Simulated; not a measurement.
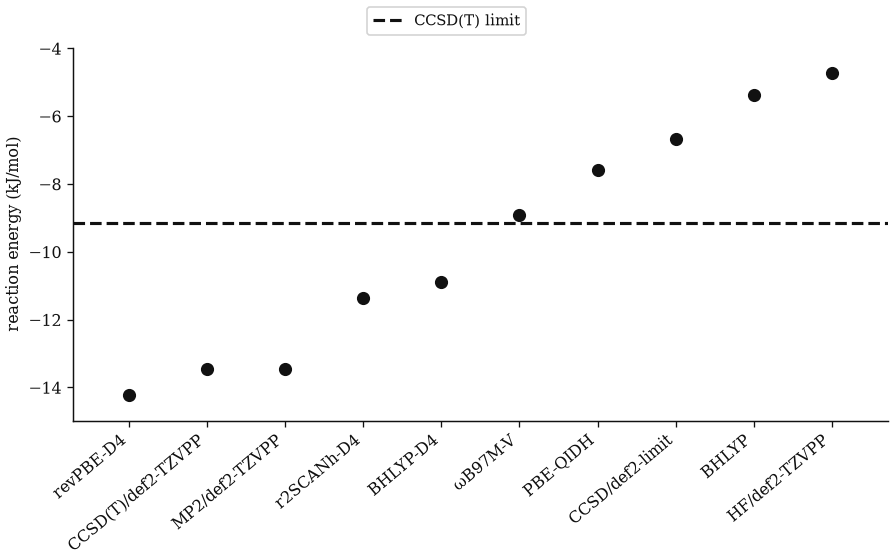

Electronic reaction energy of GaNH₂ClF ([NH2][Ga]([F])[Cl]) + C₂H₆O (CCO) → C₂H₅ClFGaO (CC[O][Ga]([F])[Cl]) + NH₃ (N) (SMILES in brackets) at several levels (functionals in def2-TZVPP unless a basis is named), isolated molecules at PBE0-D4 triple-zeta geometries, minima by their frequencies, no zero-point or thermal terms. The line is frozen-core CCSD(T) at the basis limit (MP2 extrapolated from triple and quadruple zeta, plus CCSD(T) less MP2 in a smaller set). PBE-QIDH holds a correlation term that converges slowly with the basis, so part of the distance to the limit is basis error. No dispersion term is added to PBE-QIDH and BHLYP. The distance of CCSD(T)/def2-TZVPP and MP2/def2-TZVPP to the limit includes basis error. The limit lies 4.3 kJ/mol from CCSD(T)/def2-TZVPP, so the line itself is uncertain by a part of that.

What range do the values span, the line included?

From −14.2 kJ/mol (revPBE-D4) to −4.7 kJ/mol (HF/def2-TZVPP).

Give the values.

```csv
level,kJ/mol,less CCSD(T) limit
revPBE-D4,−14.2,−5.1
CCSD(T)/def2-TZVPP,−13.5,−4.3
MP2/def2-TZVPP,−13.4,−4.3
r2SCANh-D4,−11.4,−2.2
BHLYP-D4,−10.9,−1.7
ωB97M-V,−8.9,0.3
PBE-QIDH,−7.6,1.6
CCSD/def2-limit,−6.7,2.5
BHLYP,−5.4,3.8
HF/def2-TZVPP,−4.7,4.4
CCSD(T) limit,−9.2,0.0
```

Note: no scalar relativity up to krypton; outer-core shells are correlated without core-valence functions, which makes the correlated values less sure; one conformer of each flexible molecule.
